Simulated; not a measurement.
## Single-point calculation, with input and output: C

The run: single-point calculation of C (P6₃/mmc, 4 atoms in the cell). Method and program: DFT, PBEsol, plane waves, PAW.

The structure was built on a prototype by a generator; it need not be a known phase.

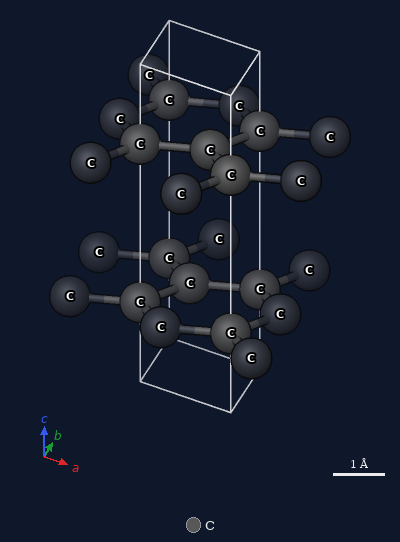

The input geometry (ball-and-stick view of the cell of the calculation, seen at an oblique angle; neighbours outside the cell are drawn fainter). Near neighbours in the crystal (not all of them lie inside the picture): C has 3 C at 1.42 Å.

## Input
```yaml
crystal:
  lattice:
    - [2.463998978619, 0.0, 0.0]
    - [-1.23199948931, 2.133885710383, 0.0]
    - [0.0, 0.0, 6.7109972181]
  atoms:
    - { symbol: C, position: [0.0, 0.0, 0.25] }
    - { symbol: C, position: [0.0, 0.0, 0.75] }
    - { symbol: C, position: [0.3333333333333, 0.6666666666667, 0.25] }
    - { symbol: C, position: [0.6666666666667, 0.3333333333333, 0.75] }
basis:
  ecutwfc: 420
  ecutrho_ratio: 4
kpoints:
  mp_grid: { grid: [16, 16, 6] }
hamiltonian:
  xc: pbesol
  pseudopotentials: { kind: paw, source: jth }
scf:
  occupations: { method: gaussian, width: 0.05 }
  n_extra_bands: 2
output:
  forces: true
  stress: true
```

Launch command:
```bash
dft run input.yaml --threads 4 --pin off --max-ram 9216MiB --backend cpu --events-out ev --progress --plain --runs-dir out
```

## The program's output
```
Error: inconsistent input (hamiltonian.pseudopotentials.source, hamiltonian.xc, hamiltonian.pseudopotentials.xc_functional): this build's library has no table of `source: jth` for `kind: paw` and the PBEsol files: it has one for `kind: paw` and the PBE files, or for `kind: paw` and the LDA files. Leave `source` out
```

## Outcome

```json
{"quantity": "outcome", "value": "refused by the program"}
{"quantity": "space group (tolerance 0.01 Å)", "value": "P6₃/mmc (194)"}
{"quantity": "hardware", "value": "4 threads of Intel Xeon @ 2.90GHz (Ice Lake), 64 GiB of memory available, shared host"}
```

Settings chosen away from the usual ones: scf.n_extra_bands = 2, hamiltonian.pseudopotentials = {"kind": "paw", "source": "jth"}. The program refused the input: “inconsistent input (hamiltonian.pseudopotentials.source, hamiltonian.xc, hamiltonian.pseudopotentials.xc_functional): this build's library has no table of `source: jth` for `kind: paw` and the PBEsol files: it has one for `kind: paw` and the PBE files, or for `kind: paw` and the LDA files. Leave `source` out”

Timing: the run behind this (4 atoms in its input) lasted 0.03 s of wall time on 4 threads of Intel Xeon Platinum 8375C (Ice Lake). The machine was shared, and the program was a development build.
